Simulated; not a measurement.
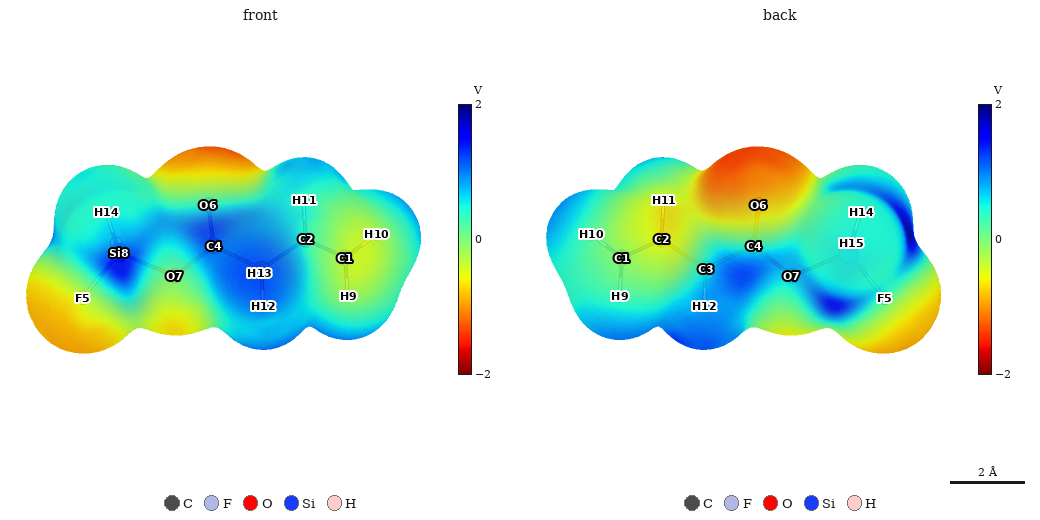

*C4H7FO2Si (SMILES C=CCC(=O)O[SiH2]F). The electrostatic potential painted on the density surface at 0.002 e/bohr³, seen from the front and from behind; red is negative and blue positive.*

Geometry: B3LYP-D3(BJ)/def2-SVP.

The calculation used isolated molecule in a Gaussian basis; Kohn-Sham density functional theory, functional PBE0.

```xyz
15

C    -0.5812   -0.0301   -2.0073
C    -0.2348    1.1505   -1.4920
C     0.3096    1.3433   -0.1077
C    -0.3604    2.4632    0.6541
F    -0.0408    3.4898    4.3587
O    -1.1236    3.2785    0.1884
O    -0.0038    2.5011    1.9517
Si   -0.6822    3.7531    2.8961
H    -0.4987   -0.9566   -1.4291
H    -0.9612   -0.1157   -3.0286
H    -0.3429    2.0618   -2.0895
H     0.2510    0.4243    0.4965
H     1.3849    1.6069   -0.1387
H    -0.2164    5.0702    2.4185
H    -2.1458    3.5894    2.9968
```

Describe the electrostatic potential map.

Answer. The most negative region (about −1.4 V, or −32 kcal/mol for a unit charge) lies over O6, the most positive (about +1.8 V, or +42 kcal/mol for a unit charge) over Si8. O6 is a likely acceptor of a hydrogen bond.

Time and hardware: the run behind this (15 atoms in its input) took 7.2 s on 4 threads of Arm Neoverse V1. Command: `dft run input.yaml --threads 4 --pin off --max-ram 7830MiB --events-out events.jsonl --progress --plain --runs-dir runs`. The host was shared, so the time is rough. The program was a development build.
